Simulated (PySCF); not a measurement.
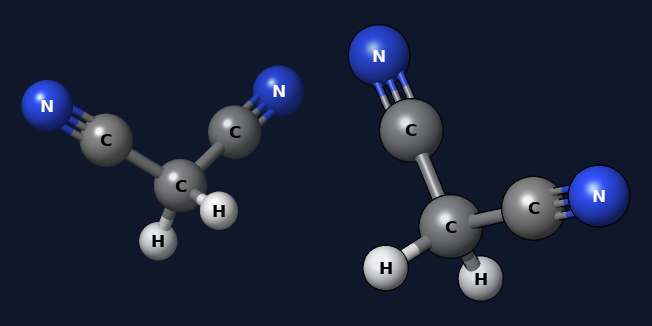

Two views of one molecule.

The geometry was computed by an optimisation with PBE0-D3(BJ)/def2-SVP. No frequency run is at hand to confirm it as a minimum.

> Give the formula.

C₃H₂N₂, 7 atoms: 3 carbon, 2 hydrogen and 2 nitrogen.

> Describe its rings.

It has no ring.

> Give a SMILES string for it.

N#CCC#N

> How many bonds of each kind are drawn?

2 C–N, 2 C–C, 2 C–H.

> Name functional groups in it.

Among them: nitrile.

Time and hardware: the PBE0-D3(BJ)/def2-SVP geometry optimisation behind this (7 atoms in its input) took 12 s of wall time on one thread of Arm Neoverse V1, with a peak memory of 0.34 GiB. The host was shared, so the time is rough.
